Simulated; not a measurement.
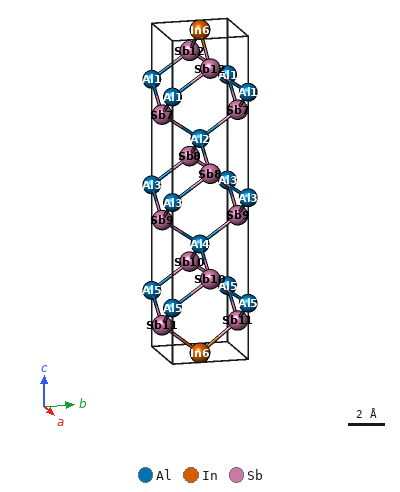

The input geometry (ball-and-stick view of the cell of the calculation, seen slightly off an axis; atoms are numbered from 1 in the order of the input). An atom can appear more than once, as a periodic image. Near neighbours in the periodic cell (some may lie outside the picture): Al has 4 Sb at 2.70 to 2.71 Å; In has 4 Sb at 2.83 Å; Sb has 4 Al at 2.71 Å; Sb has 2 Al at 2.70 Å and 2 In at 2.83 Å.

# Al₅InSb₆: single-point calculation

Al₅InSb₆ (12 atoms in the cell), computed with DFT PBE, scalar-relativistic, plane waves, PAW.

The structure was made by a generator, so it may or may not be a known phase. The run did not end well. Figures and captions count atoms from 1; the log counts them from 0 in places.

**The program's output**
```
Warning: checkpoint.read: basis.xc_grid differs: saved 2, current 1 (points along each axis for each point of the dense box; where the key is left out runs that use forces, runs that use the stress, dielectric runs by a finite field, finite-displacement phonons, runs of phonons.displacement_patterns under a GGA or a meta-GGA, phonons by method: dfpt, dielectric runs by the response, runs on support functions, runs on PAW files under a meta-GGA or a hybrid on one, runs at kind: all_electron or under a hybrid on a GGA, runs under a text's formulas of a gradient, and runs on PAW files that evaluate rPW86 or Becke's exchange or LYP's correlation can take a finer level, which can go by the root key accuracy; a number is taken as typed: the saved number, typed, holds this deck to the state's level, where the deck is accepted there); the SCF iterates at this deck's level from the saved density; a trajectory continued from that state goes on on another energy surface; basis.xc_grid: 2, typed and accepted, keeps it on the saved one
Engine: dft, x86_64-unknown-linux-gnu
Pseudopotentials: kind: paw
Pseudopotential: Al, paw, valence charge 3, recommended cutoff 420 eV (normal), Al.paw
Pseudopotential: In, paw, valence charge 13, recommended cutoff 420 eV (normal), In.paw
Pseudopotential: Sb, paw, valence charge 15, recommended cutoff 420 eV (normal), Sb.paw
Functional definition: PBE
  parameter kappa = 0.804
  parameter beta = 0.06672455060314922
  exchange = pbe_x(kappa = kappa, mu = beta*pi^2/3)
  correlation = pbe_c(beta = beta)
Crystal: 12 atoms, lattice volume = 373.414 Å³
Basis set: ecut = 420 eV, 7367 PW (Γ)
Bands: 71, of which v1, the nominal top of the filled ones, is band 59 counted from 1 (58 counted from 0)
Symmetry: 8 space group operations
Space group: P-4m2 (ITA 115), of the structure as read, at distance tolerance 7.2e-5 Å
k-points: 20 of 72
Non-local potential: Al, projectors of the file, l = 0: 2, l = 1: 2, l = 2: 1
Non-local potential: In, projectors of the file, l = 0: 2, l = 1: 2, l = 2: 2, l = 3: 2
Non-local potential: Sb, projectors of the file, l = 0: 2, l = 1: 2, l = 2: 2, l = 3: 2
PAW form: soft (Blöchl's): semilocal exchange-correlation on the pseudo side does not see the compensation charge
PAW one-centre angular grid: Al, 110 points (default); XC on 64 Gauss nodes
PAW one-centre angular grid: In, 590 points (default); XC on 64 Gauss nodes
PAW one-centre angular grid: Sb, 590 points (default); XC on 64 Gauss nodes
Initial density: read from a saved state, or passed on in memory by an earlier SCF of this step, an earlier step, the calling program or the single point that the run made first
Initial wavefunctions: pseudopotential atomic-orbital guess
Functional: x = pbe(κ = 0.804, μ = 0.2195149727645171), c = pbe(β = 0.06672455060314922)
iter 1 solved again at ethr=7.35e-7 eV; its pass at ethr=3.10e-3 eV (dr2=8.67e-4 eV) is discarded
SCF iter   1: F=—  HF=-47194.168983 eV  |F-HF|=—  |Δ(HF+E_count)|=         —  Δρ=2.16e-6  dr2=2.78e-8  ethr=7.35e-7  ⟨swp⟩=3.4  Hψ=9466  notcnv=0
eigensolver tolerance schedule: the retry pair's looser diagonalisation over-reported the residual by 31239.14 of it (diagonalisation noise at an unbounded share of the residual, at the tolerance the schedule requests for it); recorded, not acted on — ethr = c·dr2/N_el stays at c = 1.0e-1
preconditioner: auto → Resta (q_TF=auto, 2.252 Å⁻¹)  ε∞=3.7  [insulator: Δε(μ)=0.882 eV  Ē_g=8.826 eV  σ=0.020 eV  W_gap=1.00  n_scr=84 (ndim 8)  ℏωp=14.6 eV  f_vac=0.024  D(μ)=0.00/eV (n_scr^D=0)  ε∞_Penn≈3.7]
SCF iter   2: F=—  HF=-47194.168991 eV  |F-HF|=—  |Δ(HF+E_count)|=   7.35e-6  Δρ=1.12e-6  dr2=6.70e-9  ethr=2.35e-11  ⟨swp⟩=7.6  Hψ=5386  notcnv=0
SCF iter   3: F=-47194.168991 eV  HF=-47194.168991 eV  |F-HF|=4.37e-10  |Δ(HF+E_count)|=   1.62e-9  Δρ=3.71e-7  dr2=1.11e-9  ethr=5.68e-12  ⟨swp⟩=1.0  Hψ=4135  notcnv=0
SCF 1 converged in 3 iterations: F = -47194.168991 eV  dr2 = 1.11e-9
  greatest PAW one-centre occupation: 0.995 electrons in one spin orbital (limit 2), on the Sb atom at site 11 (counted from 0), in its partial waves of l = 2
NSCF: frozen V_eff on 40 k-points
NSCF: frozen V_eff on 40 k-points
NSCF: frozen V_eff on 40 k-points
NSCF: frozen V_eff on 40 k-points
NSCF: frozen V_eff on 25 k-points
NSCF: frozen V_eff on 32 k-points
NSCF: frozen V_eff on 28 k-points
NSCF: frozen V_eff on 22 k-points
NSCF: frozen V_eff on 14 k-points
WARN: the run was ended behind the SCF: a stop ahead of an NSCF pass. The result of record stands; what else was asked for is given out only as far as it was finished by then, or is formed of that. The run will not end as completed
SCF converged after 3 iterations
Free energy (F): -47194.168991 eV
Harris-Foulkes:  -47194.168991 eV  (|F-HF|=4.37e-10)
Internal energy: -47194.168991 eV  (E = F + TS)
E sigma→0 (E₀):  -47194.168991 eV
Fermi energy:    6.435121 eV
--- Per-component energies (eV) ---
  E_band       = -1338.177805
  E_kinetic    = 1593.572012
  E_local      = -13757.330395  (includes V_loc(G=0)·N_el)
  E_nonlocal   = 2599.834409
  E_hartree    = 6173.706887
  E_xc         = -1238.353053
  E_vxc        = -813.690730  (∫ρ·V_xc dr)
  E_paw        = -33954.379508  (= ΣΔE_a)
  E_vpaw       = -3307.978075  (= ΣTr[D̂ρ^β])
  E_aug_tail   = 0.000006  (compensation charges beyond the density's cutoff)
  E_ewald      = -8611.219348
  E_smearing   = -0.000000  (= −TS)
  E_closure    = 0.000000  (closes the sum)
  Σ components = -47194.168991   (vs F -47194.168991, Δ=0.00e0)
--- Band table (eV; the first three rows and the last of 20) ---
  k-point 0: bands = ["-22.2766", "-22.2766", "-22.2702", "-22.2695", "-22.2620", "-22.2620", "-22.2529", "-22.2528", "-22.2526", "-22.2518", "-22.2499", "-22.2499", "-22.2492", "-22.2491", "-22.2477", "-22.2477", "-22.2476", "-22.2471", "-22.2452", "-22.2452", "-22.2448", "-22.2448", "-22.2351", "-22.2343", "-22.2334", "-22.2322", "-22.2322", "-22.2321", "-22.2297", "-22.2297", "-8.3763", "-8.3105", "-8.3105", "-8.2615", "-8.2611", "-4.5153", "-4.2140", "-4.1692", "-3.3541", "-3.3331", "-2.6679", "0.5287", "1.5817", "1.7738", "3.7685", "3.8038", "3.8038", "3.9190", "4.1075", "4.1075", "4.2877", "4.2877", "5.0761", "5.0761", "5.2601", "5.2601", "5.9199", "5.9940", "5.9940", "6.8760", "7.1671", "7.2288", "7.4140", "7.4385", "8.0316", "8.0514", "8.3688", "8.3989", "8.8802", "8.9124", "9.0330"]
  k-point 1: bands = ["-22.2766", "-22.2766", "-22.2702", "-22.2695", "-22.2620", "-22.2620", "-22.2529", "-22.2528", "-22.2527", "-22.2518", "-22.2499", "-22.2499", "-22.2492", "-22.2491", "-22.2477", "-22.2477", "-22.2476", "-22.2471", "-22.2452", "-22.2452", "-22.2448", "-22.2448", "-22.2351", "-22.2343", "-22.2334", "-22.2322", "-22.2322", "-22.2321", "-22.2297", "-22.2297", "-8.3763", "-8.3105", "-8.3105", "-8.2615", "-8.2611", "-4.4563", "-4.4077", "-3.8336", "-3.7964", "-2.8843", "-2.8829", "0.7621", "0.9755", "2.6148", "2.7930", "3.8384", "3.8384", "3.9808", "3.9808", "4.5338", "4.5338", "4.7257", "4.7257", "4.9877", "5.0804", "5.6094", "5.6094", "5.8281", "5.8281", "7.1356", "7.1890", "7.5363", "7.5454", "7.6517", "7.7266", "7.8046", "8.0172", "8.7114", "8.7940", "8.9770", "8.9872"]
  k-point 2: bands = ["-22.2767", "-22.2765", "-22.2698", "-22.2689", "-22.2622", "-22.2619", "-22.2527", "-22.2521", "-22.2520", "-22.2512", "-22.2499", "-22.2496", "-22.2485", "-22.2485", "-22.2480", "-22.2479", "-22.2475", "-22.2474", "-22.2456", "-22.2452", "-22.2452", "-22.2449", "-22.2348", "-22.2341", "-22.2334", "-22.2324", "-22.2319", "-22.2319", "-22.2299", "-22.2299", "-8.3707", "-8.3189", "-8.3100", "-8.2633", "-8.2598", "-4.3564", "-4.0701", "-4.0228", "-3.2660", "-3.2504", "-2.6688", "0.6077", "1.3672", "1.5359", "2.9246", "3.0198", "3.2335", "3.7611", "3.8984", "3.9504", "4.2339", "4.4004", "4.4130", "5.1163", "5.2331", "5.3023", "5.3187", "5.4404", "5.9202", "7.4194", "7.7095", "7.7474", "7.9339", "7.9845", "8.0714", "8.6083", "9.0015", "9.0735", "9.1499", "9.1905", "9.1925"]
  k-point 19: bands = ["-22.2779", "-22.2764", "-22.2659", "-22.2659", "-22.2639", "-22.2626", "-22.2518", "-22.2516", "-22.2497", "-22.2497", "-22.2495", "-22.2487", "-22.2487", "-22.2481", "-22.2467", "-22.2467", "-22.2458", "-22.2457", "-22.2451", "-22.2450", "-22.2438", "-22.2438", "-22.2346", "-22.2346", "-22.2328", "-22.2328", "-22.2309", "-22.2309", "-22.2302", "-22.2302", "-8.3575", "-8.3575", "-8.2886", "-8.2809", "-8.2505", "-2.7273", "-2.7273", "-2.7126", "-2.7126", "-2.5446", "-2.5446", "0.5601", "0.5757", "0.5866", "0.6189", "0.7352", "0.7360", "3.0780", "3.1236", "3.3764", "3.3764", "3.5782", "3.6333", "3.7049", "3.7111", "3.7111", "3.7271", "3.7610", "3.7610", "7.5226", "7.6603", "7.6603", "7.7348", "7.7348", "7.8639", "7.8904", "8.1354", "9.9540", "9.9540", "10.0552", "10.1567"]
Error: SIGTERM received: cancelled by the caller ahead of an NSCF pass, in an analysis behind the self-consistent cycle: that cycle's result was reported, and what else the deck asks for behind it is given out only as far as it was finished by then, or is formed of that: a resume of the run directory makes the rest
```

This output came from the following input.

**Input**
```yaml
crystal:
  lattice:
    - [4.4500397, 0.0, 0.0]
    - [0.0, 4.4500397, 0.0]
    - [0.0, 0.0, 18.8565787]
  atoms:
    - { symbol: Al, position: [0.0, 0.0, 0.826562] }
    - { symbol: Al, position: [0.5, 0.5, 0.663194] }
    - { symbol: Al, position: [0.0, 0.0, 0.5] }
    - { symbol: Al, position: [0.5, 0.5, 0.336806] }
    - { symbol: Al, position: [0.0, 0.0, 0.173438] }
    - { symbol: In, position: [0.5, 0.5, 0.0] }
    - { symbol: Sb, position: [0.5, 0.0, 0.744827] }
    - { symbol: Sb, position: [0.0, 0.5, 0.581586] }
    - { symbol: Sb, position: [0.5, 0.0, 0.418414] }
    - { symbol: Sb, position: [0.0, 0.5, 0.255173] }
    - { symbol: Sb, position: [0.5, 0.0, 0.092788] }
    - { symbol: Sb, position: [0.0, 0.5, 0.907212] }
basis:
  ecutwfc: 420
kpoints:
  mp_grid: { grid: [6, 6, 2] }
  band_path: { path: [VBM, CBM], npoints: 2 }
hamiltonian:
  xc: pbe
scf:
  occupations: { method: gaussian, width: 0.02 }
output:
  forces: false
  stress: false
  eigenvalues: true
checkpoint:
  read: start.run
  write: ck
  compress: false
  write_wavefunctions: false
  write_every: 100000
```

Run as:
```bash
dft run input.yaml --threads 4 --pin off --max-ram 8192MiB --backend cpu --events-out ev --progress --plain --runs-dir out
```

**Outcome**

- outcome: stopped at the time limit
- space group (tolerance 0.01 Å): P-4m2 (115)
- electrons treated: 118
- free energy: −47194.1690 eV
- Fermi energy: 6.435 eV
- gap on the k-point mesh: 0.88 eV
- hardware: 4 threads of AMD EPYC (Zen 3), 176 GiB of memory available, shared host
- wall time: 1.8 min (CPU time 7 min)
- peak memory: 1.3 GiB

The run was cut off by its time limit, so the output is incomplete. Warnings of the run: an analysis step after the SCF failed.
